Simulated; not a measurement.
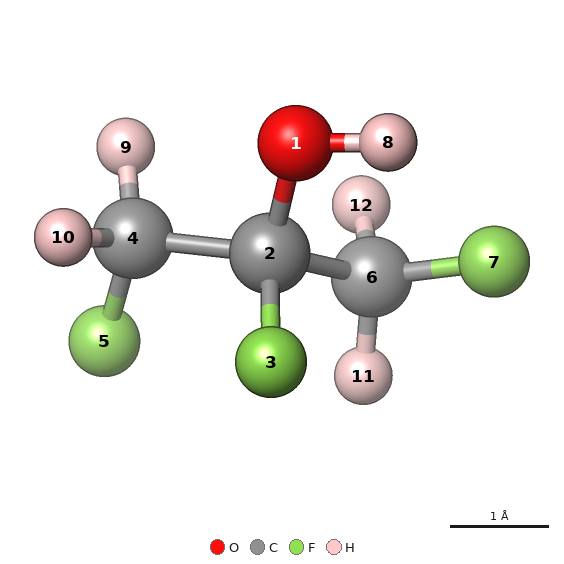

Orthographic view. Distant atoms are faded towards the background colour. The geometry was computed by an optimisation with PBE0-D4/def2-TZVP.

Write a Z-matrix (Å, degrees) in the order of the atom numbers, with these reference atoms: 2 to 1; 3 to 2, 1; 4 to 2, 1, 3; 5 to 4, 2, 1; 6 to 2, 1, 3; 7 to 6, 2, 1; 8 to 1, 2, 3; 9 to 4, 5, 2; 10 to 4, 9, 5; 11 to 6, 7, 8; 12 to 6, 11, 7.

```
O  
C    1   1.370
F    2   1.387   1   109.6
C    2   1.514   1   107.0   3   117.1
F    4   1.375   2   109.9   1   175.2
C    2   1.519   1   112.1   3  -118.7
F    6   1.382   2   108.2   1    46.6
H    1   0.965   2   107.9   3    75.2
H    4   1.092   5   108.9   2   120.4
H    4   1.092   9   110.1   5  -119.8
H    6   1.090   7   108.9   8  -144.1
H    6   1.093  11   110.5   7   118.7
```

A run of the PBE0-D4/def2-TZVP relaxation behind this (12 atoms in its input) took 33 s of wall time on 4 threads of Arm Neoverse V2. The host was shared with other jobs. The program was a development build.
